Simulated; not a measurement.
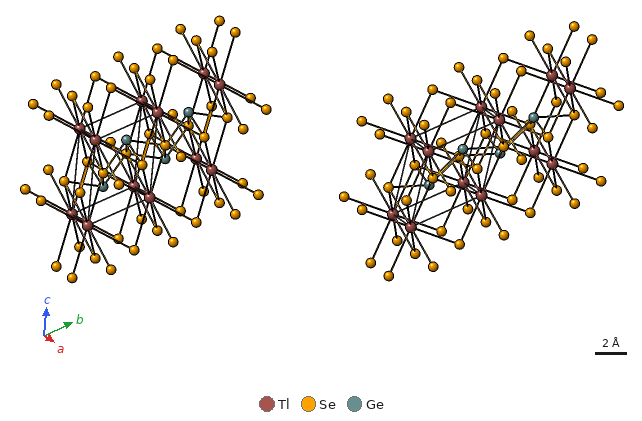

Two geometries of crystalline TlGe2Se2 (a generated structure, set up in I4/mmm), drawn at one scale. One is the start of a relaxation, the other its converged end. Style: ball-and-stick. Shown: the cell of the calculation, repeated 1 × 2 × 1 with one cell outlined, slightly off an axis.

These are results of DFT, PAW plane waves, PBE, not measurements. Settings: plane-wave cutoff 420 eV; k-point mesh 6 × 6 × 6; occupations cold; smearing width 0.0109 eV; no spin polarisation; cell and atoms relaxed; at most 40 steps.

Q: Which one is relaxed?

A: The right one is the relaxed one. The start is a swapped structure. The largest moves relative to the cell, 0.24 Å, are those of Ge atoms. Se and Tl stay in place. Cell: a = b 4.556 → 5.192 Å (+13.9 %), c 6.529 → 6.104 Å (−6.5 %), α 69.6° → 64.8°, β 69.6° → 64.8°. Volume +11.5 %. Some distances before and after: Se–Se 3.222 → 3.671 Å, Ge–Se 2.684 → 2.774 Å, Se–Tl 3.641 → 3.561 Å. Bond angles that change, for instance: Se–Ge–Se 116.1° → 138.7°, Ge–Se–Ge 116.1° → 138.7°, Se–Ge–Se 73.8° → 82.9°. The space group stays I4/mmm (No. 139). After 10 accepted moves (12 points after the start) the energy has fallen by 1.128 eV per cell of the calculation. Largest force component: 0.95 eV/Å at the start, 0.00023 eV/Å at the end. The pressure goes from 5.61 to 0.00 GPa. At 2 points the geometry stayed and the basis and grid were re-selected for the new cell (energy shift of 20.5 meV per cell of the calculation at most each time).

The run behind this (5 atoms in its input) took 2.5 min (wall time) on 2 threads of Arm Neoverse N1, with a peak memory of 0.53 GiB. Launch command: `dft run input.yaml --threads 2 --pin off --max-ram 2560MiB --backend cpu --events-out ev --progress --plain --runs-dir out`. The host was shared, so the time is rough. The program was a development build.
